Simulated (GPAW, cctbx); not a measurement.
# How the cutoff changes the density of GaN

GaN (space group Fm3̄m, No. 225), with a = 4.284 Å. Three structure factors of the conventional cell, by PBE in GPAW, with cutoffs from 300 eV to 750 eV on an 8 × 8 × 8 mesh. The geometry is the one relaxed with PBE.

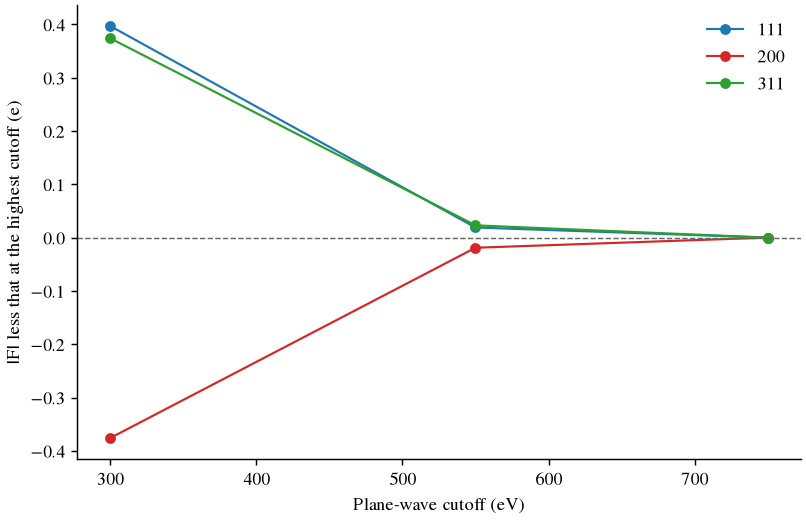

At 300 eV the worst of the three is off by 0.397 e from the last run. From 550 eV on, all three stay within 0.05 e of it. Bonding changes these structure factors by 1.49, 0.78 and 0.42 e.

Values given without a source come from calculations.

Measured cost of the runs behind these results (GaN), on shared hosts:

| program | run | level | atoms | k-mesh | cutoff | hardware | runs | wall time |
| --- | --- | --- | --- | --- | --- | --- | --- | --- |
| GPAW | SCF and density | PBE | 2 | 8×8×8 | 550 eV | 4 MPI ranks of Arm Neoverse V1 | 1 | 4.9 s |
| cctbx | structure factors | – | – | – | – | 1 thread of Arm Neoverse V1 | 3 | 0.28 to 0.29 s each |
| GPAW | SCF and density | PBE | 2 | 8×8×8 | 300 eV | 4 MPI ranks of Arm Neoverse V1 | 1 | 4 s |
| GPAW | SCF and density | PBE | 2 | 8×8×8 | 750 eV | 4 MPI ranks of Arm Neoverse V1 | 1 | 5 s |

Each time is that of one step. Some steps read the files of earlier runs, which need not all be listed here.
